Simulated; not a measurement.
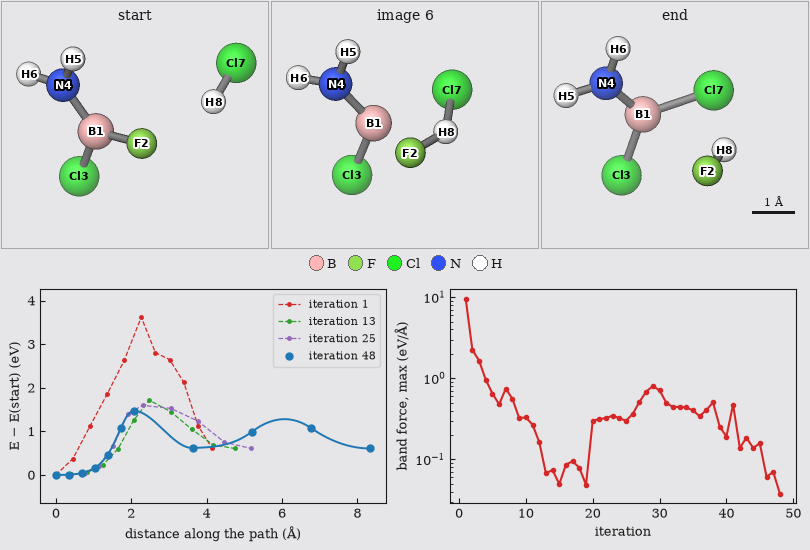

A nudged-elastic-band calculation for BNH3Cl2F. Images are numbered from 0 (start) to 10 (end). The plot follows the band through its iterations. A ball-and-stick model, seen at a tilt.

Level of theory: RKS revPBE/def2-SVP. Set-up: 9 movable images; climbing image; force threshold 0.05 eV/Å; iteration limit 60; starting path through a guess of the saddle point.

Question: Judge this run.

Answer: The run is converged, with reservations. The band converged in 48 iterations. The largest component of the band force went from 9.6 to 0.038 eV/Å. The climbing image converged on the top of the path. Its vibrational analysis gives one imaginary mode (569i cm⁻¹), as a transition state must have. The first iteration put the highest image at 3.62 eV. The highest point, image 6, lies 1.47 eV above the start and 0.86 eV above the end; the end is at +0.61 eV relative to the start. The profile has 2 maxima (images 6, 9) with a dip at image 7 (+0.62 eV), so the process runs in steps.

The run took 3.6 min on 2 threads of AMD EPYC 9R45 96-Core Processor (Zen 5), with other jobs on the host, peak memory 0.15 GiB.
